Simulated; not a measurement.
Run report: CH₄O₂Si, nudged elastic band

System: CH₄O₂Si, SMILES O=CO[SiH3].
Method: RKS PBE/def2-SVP.

It belongs to a series of runs on one base structure; here: band between the two ends. Figures and captions count atoms from 1; the log counts them from 0 in places.

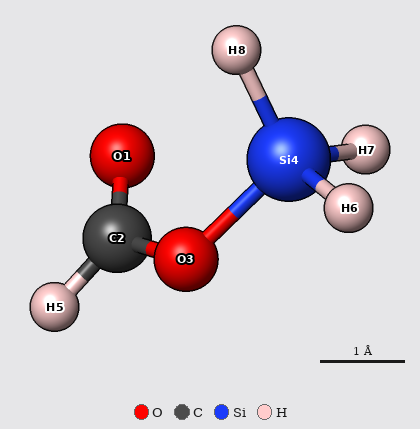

*The input geometry (ball-and-stick view, seen at a tilt; atoms are numbered from 1 in the order of the input).*

Bond lengths as drawn: C–H 1.12 Å, C–O 1.21 to 1.34 Å, H–Si 1.50 Å and O–Si 1.74 Å.

### Results in brief

```tsv
quantity	value
outcome	converged
highest image above the start	0.100 eV
highest image above the end	0.100 eV
hardware	1 thread of Arm Neoverse V1, 24 GiB of memory available, shared host
wall time	2.7 min
peak memory	0.14 GiB
```

Whether the highest image is a saddle point, and of what order, was not checked.

### The input
```yaml
crystal:
  periodic: [false, false, false]
  atoms:
    - { symbol: O, position_ang: [1.337471, -0.240974, 1.29095] }
    - { symbol: C, position_ang: [1.45803, 0.313555, 0.218414] }
    - { symbol: O, position_ang: [0.467606, 0.453736, -0.680216] }
    - { symbol: Si, position_ang: [-1.079008, -0.220501, -0.23557] }
    - { symbol: H, position_ang: [2.405461, 0.777172, -0.158287] }
    - { symbol: H, position_ang: [-1.922016, 0.106678, -1.427405] }
    - { symbol: H, position_ang: [-0.967398, -1.702611, -0.05467] }
    - { symbol: H, position_ang: [-1.607945, 0.455845, 0.991083] }
basis:
  gaussian: { orbitals: def2-SVP }
hamiltonian:
  xc: pbe
neb:
  order_check: false
  images: 9
  f_tol: 0.05
  max_iterations: 60
  final_atoms:
    - { symbol: O, position_ang: [1.6171239, -0.78840382, -0.55897035] }
    - { symbol: C, position_ang: [1.48518626, 0.26026153, 0.03765911] }
    - { symbol: O, position_ang: [0.30156881, 0.77733705, 0.41170147] }
    - { symbol: Si, position_ang: [-1.1133505, -0.15330409, -0.00855573] }
    - { symbol: H, position_ang: [2.32820004, 0.92743436, 0.35099768] }
    - { symbol: H, position_ang: [-1.22978954, -0.27918272, -1.49600104] }
    - { symbol: H, position_ang: [-1.07568412, -1.48965503, 0.66574349] }
    - { symbol: H, position_ang: [-2.22105385, 0.68841273, 0.54172439] }
  initial_path:
    images:
      - { positions_ang: [[1.337471, -0.240974, 1.29095], [1.45803, 0.313555, 0.218414], [0.467606, 0.453736, -0.680216], [-1.079008, -0.220501, -0.23557], [2.405461, 0.777172, -0.158287], [-1.922016, 0.106678, -1.427405], [-0.967398, -1.702611, -0.05467], [-1.607945, 0.455845, 0.991083]] }
      - { positions_ang: [[1.41460331, -0.3775858, 1.16019657], [1.46185615, 0.29327666, 0.20939833], [0.42878765, 0.51224116, -0.59195717], [-1.07355763, -0.18925331, -0.21553863], [2.38026754, 0.81314793, -0.13043854], [-1.86905236, 0.04257216, -1.44822332], [-0.94684824, -1.65072914, 0.03652957], [-1.70385542, 0.49923034, 0.9243322]] }
      - { positions_ang: [[1.49173562, -0.51419761, 1.02944314], [1.46568229, 0.27299832, 0.20038265], [0.38996931, 0.57074631, -0.50369834], [-1.06810727, -0.15800562, -0.19550726], [2.35507408, 0.84912387, -0.10259009], [-1.81608872, -0.02153367, -1.46904164], [-0.92629848, -1.59884727, 0.12772914], [-1.79976584, 0.54261567, 0.8575814]] }
      - { positions_ang: [[1.56886794, -0.65080941, 0.8986897], [1.46950844, 0.25271997, 0.19136698], [0.35115096, 0.62925147, -0.41543951], [-1.0626569, -0.12675793, -0.17547589], [2.32988061, 0.8850998, -0.07474163], [-1.76312508, -0.08563951, -1.48985996], [-0.90574872, -1.54696541, 0.21892871], [-1.89567625, 0.58600101, 0.7908306]] }
      - { positions_ang: [[1.64600025, -0.78742122, 0.76793627], [1.47333459, 0.23244163, 0.1823513], [0.31233261, 0.68775663, -0.32718068], [-1.05720654, -0.09551025, -0.15544452], [2.30468715, 0.92107574, -0.04689318], [-1.71016144, -0.14974534, -1.51067828], [-0.88519895, -1.49508354, 0.31012829], [-1.99158667, 0.62938635, 0.7240798]] }
      - { positions_ang: [[1.72313256, -0.92403302, 0.63718284], [1.47716074, 0.21216329, 0.17333563], [0.27351427, 0.74626179, -0.23892185], [-1.05175617, -0.06426256, -0.13541315], [2.27949369, 0.95705167, -0.01904472], [-1.6571978, -0.21385118, -1.5314966], [-0.86464919, -1.44320168, 0.40132786], [-2.08749709, 0.67277168, 0.65732899]] }
      - { positions_ang: [[1.70193083, -0.89690718, 0.3979522], [1.47876584, 0.22178294, 0.14620032], [0.27912518, 0.75247684, -0.10879718], [-1.06407504, -0.08207086, -0.11004167], [2.28923496, 0.95112821, 0.05496376], [-1.57171615, -0.22691748, -1.52439749], [-0.90685618, -1.45249235, 0.45421098], [-2.11420844, 0.67589989, 0.63420807]] }
      - { positions_ang: [[1.6807291, -0.86978134, 0.15872156], [1.48037095, 0.23140259, 0.11906502], [0.28473609, 0.75869189, 0.02132748], [-1.0763939, -0.09987917, -0.08467018], [2.29897623, 0.94520475, 0.12897224], [-1.4862345, -0.23998379, -1.51729838], [-0.94906316, -1.46178302, 0.50709411], [-2.14091979, 0.6790281, 0.61108715]] }
      - { positions_ang: [[1.65952737, -0.8426555, -0.08050908], [1.48197605, 0.24102223, 0.09192971], [0.290347, 0.76490694, 0.15145214], [-1.08871277, -0.11768748, -0.0592987], [2.3087175, 0.93928128, 0.20298072], [-1.40075285, -0.2530501, -1.51019927], [-0.99127015, -1.47107369, 0.55997723], [-2.16763115, 0.68215631, 0.58796623]] }
      - { positions_ang: [[1.63832563, -0.81552966, -0.31973971], [1.48358116, 0.25064188, 0.06479441], [0.29595791, 0.771122, 0.2815768], [-1.10103163, -0.13549578, -0.03392722], [2.31845877, 0.93335782, 0.2769892], [-1.31527119, -0.26611641, -1.50310015], [-1.03347714, -1.48036436, 0.61286036], [-2.1943425, 0.68528452, 0.56484531]] }
      - { positions_ang: [[1.6171239, -0.78840382, -0.55897035], [1.48518626, 0.26026153, 0.03765911], [0.30156881, 0.77733705, 0.41170147], [-1.1133505, -0.15330409, -0.00855573], [2.32820004, 0.92743436, 0.35099768], [-1.22978954, -0.27918272, -1.49600104], [-1.07568412, -1.48965503, 0.66574349], [-2.22105385, 0.68841273, 0.54172439]] }
```

Launched with:
```bash
dft run input.yaml --threads 1 --pin off --max-ram 2048MiB --backend cpu --events-out ev --progress --plain --runs-dir out
```

### Log
```
Engine: dft, aarch64-unknown-linux-gnu
Functional definition: PBE
  parameter kappa = 0.804
  parameter beta = 0.06672455060314922
  exchange = pbe_x(kappa = kappa, mu = beta*pi^2/3)
  correlation = pbe_c(beta = beta)
872 factors; their error is unknown
mean field evaluation 1: about -13053.4994 eV, gradient 5.2e1 eV
mean field evaluation 2: about -13035.9498 eV, gradient 1.1e2 eV
mean field evaluation 4: about -13058.2020 eV, gradient 1.3e1 eV
mean field evaluation 8: about -13058.4920 eV, gradient 1.3e-1 eV
mean field evaluation 16: about -13058.4395 eV, gradient 3.7e-5 eV
mean field -13058.43947912 eV, -479.8887995295 hartree, gradient 3.7e-5 eV, S^2 0.000000; 0 other end points of the search recorded, 0 dependent functions left out
the calculation of the forces begins
reference -13058.43950800 eV, -479.8888005908 hartree; 20, 20 occupied and 60, 60 virtual orbitals, 872 factors
872 factors; their error is unknown
mean field evaluation 32: about -13058.4395 eV, gradient 2.0e-4 eV
mean field -13058.43945712 eV, -479.8887987210 hartree, gradient 3.1e-5 eV, S^2 0.000000; 0 other end points of the search recorded, 0 dependent functions left out
[... from here on the field's lines of each further geometry are left out, up to the last ...]
NEB iter   1: max|band force component| = 1.207e1 eV/Å  barrier→ = 0.8302 eV  barrier← = 0.8302 eV  Δτ_max = 0.1085 Å  (269 SCF iters)
NEB iter   2: max|band force component| = 3.102e0 eV/Å  barrier→ = 0.3092 eV  barrier← = 0.3092 eV  Δτ_max = 0.1933 Å  (261 SCF iters)
NEB iter   3: max|band force component| = 3.745e0 eV/Å  barrier→ = 0.5531 eV  barrier← = 0.5531 eV  Δτ_max = 0.1009 Å  (284 SCF iters)
NEB iter   4: max|band force component| = 9.843e-1 eV/Å  barrier→ = 0.1481 eV  barrier← = 0.1481 eV  Δτ_max = 0.0559 Å  (273 SCF iters)
NEB iter   5: max|band force component| = 6.268e-1 eV/Å  barrier→ = 0.1116 eV  barrier← = 0.1115 eV  Δτ_max = 0.0147 Å  (258 SCF iters)
NEB iter   6: max|band force component| = 2.401e-1 eV/Å  barrier→ = 0.1019 eV  barrier← = 0.1019 eV  CI = image 5  Δτ_max = 0.0104 Å  (261 SCF iters)
NEB iter   7: max|band force component| = 9.060e-2 eV/Å  barrier→ = 0.1000 eV  barrier← = 0.1000 eV  CI = image 5  Δτ_max = 0.0067 Å  (246 SCF iters)
the calculation of the forces begins
reference -13058.42540551 eV, -479.8882823338 hartree; 20, 20 occupied and 60, 60 virtual orbitals, 872 factors
872 factors; their error is unknown
mean field -13058.33968156 eV, -479.8851320367 hartree, gradient 1.7e-5 eV, S^2 0.000000; 1 other end points of the search recorded, 0 dependent functions left out
the calculation of the forces begins
reference -13058.33971139 eV, -479.8851331330 hartree; 20, 20 occupied and 60, 60 virtual orbitals, 872 factors
NEB iter   8: max|band force component| = 2.907e-2 eV/Å  barrier→ = 0.0998 eV  barrier← = 0.0998 eV  CI = image 5  Δτ_max = 0.0000 Å  (481 SCF iters)
```

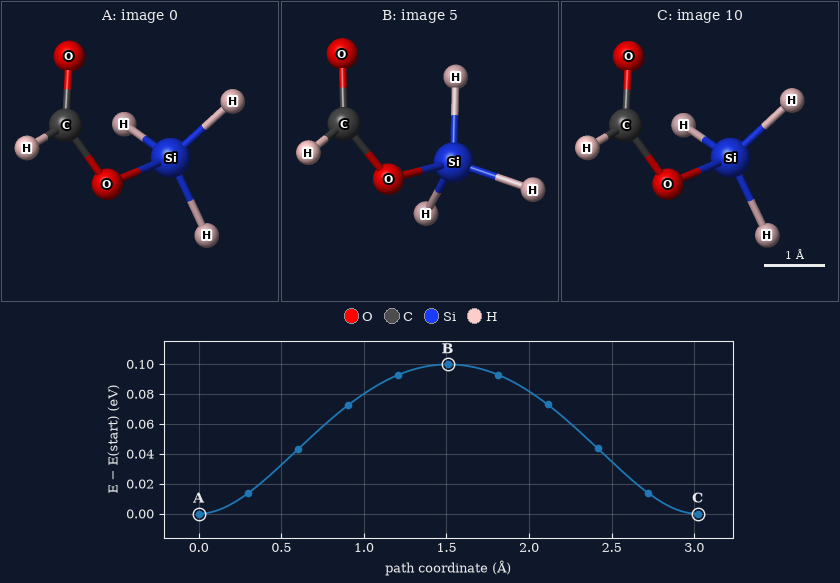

*Images of the last band (counted from 0; ball-and-stick, seen at a tilt) above the energy along the path; the line is a cubic interpolation that uses the forces.*

The highest image is number 5, 0.100 eV above the start and 0.100 eV above the end (the climbing image); start and end have the same energy. The path is 3.02 Å long. The band converged in 8 iterations.

```
Total energy: -13058.33971139 eV, -479.8851331330 hartree
Atom 0 at     1.758978    -0.861050     0.638023 Å, force    -0.005719     0.008379    -0.001595 eV/Å
Atom 1 at     1.546613     0.230446     0.165942 Å, force     0.013713    -0.023808     0.009171 eV/Å
Atom 2 at     0.347592     0.706090    -0.238764 Å, force    -0.013424     0.021119    -0.005813 eV/Å
Atom 3 at    -1.158318    -0.141208    -0.158327 Å, force     0.005471    -0.004647     0.000978 eV/Å
Atom 4 at     2.329788     1.014475    -0.005065 Å, force     0.001062     0.000426    -0.002787 eV/Å
Atom 5 at    -1.674597    -0.195029    -1.563846 Å, force    -0.000629    -0.000705    -0.000532 eV/Å
Atom 6 at    -0.998727    -1.513556     0.415263 Å, force     0.001569     0.000793    -0.000233 eV/Å
Atom 7 at    -2.059128     0.702732     0.691073 Å, force    -0.002043    -0.001555     0.000812 eV/Å
Dipole moment:    -0.255008     0.198551    -0.122359 e Å
this run last wrote the band of iteration 8 to [file]
```

### The last band as extended XYZ (Å, eV, eV/Å)
```
8
Properties=species:S:1:pos:R:3:forces:R:3 image=0 energy=-13058.43948
O     1.3375   -0.2410    1.2910   -0.0002  -0.0007   0.0019
C     1.4580    0.3136    0.2184    0.0009   0.0013  -0.0049
O     0.4676    0.4537   -0.6802    0.0006   0.0003   0.0017
Si   -1.0790   -0.2205   -0.2356   -0.0013   0.0002  -0.0011
H     2.4055    0.7772   -0.1583    0.0000  -0.0004   0.0015
H    -1.9220    0.1067   -1.4274    0.0000   0.0000   0.0001
H    -0.9674   -1.7026   -0.0547    0.0001  -0.0007   0.0006
H    -1.6079    0.4558    0.9911   -0.0001   0.0000   0.0003
8
Properties=species:S:1:pos:R:3:forces:R:3 image=1 energy=-13058.42559
O     1.4418   -0.3945    1.2121   -0.0331   0.0350   0.0276
C     1.4811    0.2939    0.2155   -0.0016   0.0099  -0.0043
O     0.4373    0.5262   -0.6025    0.0022  -0.0156  -0.0250
Si   -1.0991   -0.2002   -0.2249    0.0094  -0.0047  -0.0020
H     2.3927    0.8283   -0.1573    0.0055  -0.0166   0.0010
H    -1.8862    0.0490   -1.4724   -0.0132   0.0142   0.0108
H    -0.9554   -1.6674    0.0324    0.0015  -0.0094  -0.0238
H    -1.7199    0.5077    0.9413    0.0293  -0.0129   0.0158
8
Properties=species:S:1:pos:R:3:forces:R:3 image=2 energy=-13058.39624
O     1.5493   -0.5355    1.1086   -0.0364   0.0375   0.0450
C     1.5051    0.2747    0.2106    0.0037   0.0129   0.0016
O     0.4094    0.5829   -0.5121   -0.0037  -0.0157  -0.0419
Si   -1.1205   -0.1820   -0.2126    0.0116  -0.0050  -0.0022
H     2.3768    0.8831   -0.1451    0.0083  -0.0203  -0.0042
H    -1.8434   -0.0037   -1.5101   -0.0197   0.0189   0.0102
H    -0.9589   -1.6320    0.1188    0.0042  -0.0123  -0.0312
H    -1.8258    0.5554    0.8863    0.0320  -0.0160   0.0227
8
Properties=species:S:1:pos:R:3:forces:R:3 image=3 energy=-13058.36697
O     1.6425   -0.6640    0.9756   -0.0220   0.0230   0.0414
C     1.5254    0.2565    0.2006    0.0066   0.0082   0.0162
O     0.3849    0.6302   -0.4176   -0.0140  -0.0073  -0.0505
Si   -1.1387   -0.1659   -0.1975    0.0143   0.0000   0.0037
H     2.3594    0.9360   -0.1152    0.0093  -0.0160  -0.0089
H    -1.7944   -0.0592   -1.5383   -0.0185   0.0163   0.0045
H    -0.9692   -1.5952    0.2103    0.0056  -0.0100  -0.0265
H    -1.9177    0.6045    0.8264    0.0188  -0.0142   0.0202
8
Properties=species:S:1:pos:R:3:forces:R:3 image=4 energy=-13058.34678
O     1.7145   -0.7760    0.8132   -0.0100   0.0100   0.0343
C     1.5394    0.2414    0.1857    0.0132  -0.0069   0.0019
O     0.3665    0.6646   -0.3348   -0.0227   0.0175  -0.0207
Si   -1.1510   -0.1527   -0.1801    0.0084  -0.0077  -0.0059
H     2.3401    0.9876   -0.0575    0.0113  -0.0092  -0.0093
H    -1.7428   -0.1231   -1.5551   -0.0121   0.0086   0.0011
H    -0.9856   -1.5563    0.3102    0.0053  -0.0062  -0.0146
H    -1.9891    0.6573    0.7626    0.0066  -0.0060   0.0132
8
Properties=species:S:1:pos:R:3:forces:R:3 image=5 energy=-13058.33968
O     1.7590   -0.8610    0.6380   -0.0057   0.0084  -0.0016
C     1.5466    0.2304    0.1659    0.0137  -0.0238   0.0092
O     0.3476    0.7061   -0.2388   -0.0134   0.0211  -0.0058
Si   -1.1583   -0.1412   -0.1583    0.0055  -0.0046   0.0010
H     2.3298    1.0145   -0.0051    0.0011   0.0004  -0.0028
H    -1.6746   -0.1950   -1.5638   -0.0006  -0.0007  -0.0005
H    -0.9987   -1.5136    0.4153    0.0016   0.0008  -0.0002
H    -2.0591    0.7027    0.6911   -0.0020  -0.0016   0.0008
8
Properties=species:S:1:pos:R:3:forces:R:3 image=6 energy=-13058.34648
O     1.7872   -0.9286    0.4039   -0.0004  -0.0120  -0.0273
C     1.5475    0.2259    0.1405    0.0168  -0.0158   0.0000
O     0.3282    0.7478   -0.1169   -0.0309   0.0318   0.0061
Si   -1.1602   -0.1348   -0.1300    0.0119  -0.0027   0.0067
H     2.3174    1.0382    0.0727    0.0046   0.0006   0.0111
H    -1.6038   -0.2227   -1.5594    0.0109  -0.0114  -0.0014
H    -1.0112   -1.4940    0.4769   -0.0006   0.0063   0.0144
H    -2.1128    0.7110    0.6567   -0.0123   0.0033  -0.0096
8
Properties=species:S:1:pos:R:3:forces:R:3 image=7 energy=-13058.36646
O     1.7837   -0.9559    0.1528   -0.0089  -0.0137  -0.0576
C     1.5403    0.2275    0.1127    0.0164   0.0078  -0.0026
O     0.3128    0.7807    0.0140   -0.0323   0.0215   0.0196
Si   -1.1551   -0.1332   -0.0990    0.0125  -0.0007   0.0115
H     2.3113    1.0406    0.1538    0.0068  -0.0103   0.0213
H    -1.5219   -0.2411   -1.5491    0.0250  -0.0198  -0.0007
H    -1.0238   -1.4844    0.5297   -0.0029   0.0091   0.0272
H    -2.1550    0.7087    0.6293   -0.0165   0.0060  -0.0188
8
Properties=species:S:1:pos:R:3:forces:R:3 image=8 energy=-13058.39579
O     1.7481   -0.9402   -0.1011   -0.0202  -0.0025  -0.0706
C     1.5256    0.2346    0.0851    0.0058   0.0216  -0.0016
O     0.3029    0.8000    0.1469   -0.0145   0.0101   0.0301
Si   -1.1437   -0.1358   -0.0674    0.0056  -0.0048   0.0101
H     2.3124    1.0193    0.2334    0.0063  -0.0181   0.0213
H    -1.4319   -0.2533   -1.5344    0.0352  -0.0230   0.0021
H    -1.0354   -1.4819    0.5766   -0.0047   0.0096   0.0326
H    -2.1860    0.7003    0.6052   -0.0135   0.0070  -0.0240
8
Properties=species:S:1:pos:R:3:forces:R:3 image=9 energy=-13058.42538
O     1.6871   -0.8829   -0.3414   -0.0221   0.0114  -0.0521
C     1.5056    0.2461    0.0599   -0.0026   0.0158   0.0011
O     0.2991    0.8014    0.2806   -0.0033   0.0011   0.0249
Si   -1.1284   -0.1426   -0.0372    0.0051  -0.0044   0.0065
H     2.3191    0.9782    0.3009    0.0047  -0.0176   0.0115
H    -1.3333   -0.2637   -1.5170    0.0305  -0.0174   0.0032
H    -1.0494   -1.4845    0.6206   -0.0045   0.0063   0.0247
H    -2.2075    0.6909    0.5779   -0.0078   0.0048  -0.0198
8
Properties=species:S:1:pos:R:3:forces:R:3 image=10 energy=-13058.43946
O     1.6171   -0.7884   -0.5590    0.0017   0.0155   0.0087
C     1.4852    0.2603    0.0377   -0.0102  -0.0178  -0.0095
O     0.3016    0.7773    0.4117    0.0064  -0.0002  -0.0006
Si   -1.1134   -0.1533   -0.0086    0.0006   0.0002   0.0004
H     2.3282    0.9274    0.3510    0.0035   0.0026   0.0014
H    -1.2298   -0.2792   -1.4960   -0.0011   0.0004  -0.0001
H    -1.0757   -1.4897    0.6657   -0.0010   0.0002   0.0004
H    -2.2211    0.6884    0.5417    0.0001  -0.0011  -0.0006
```
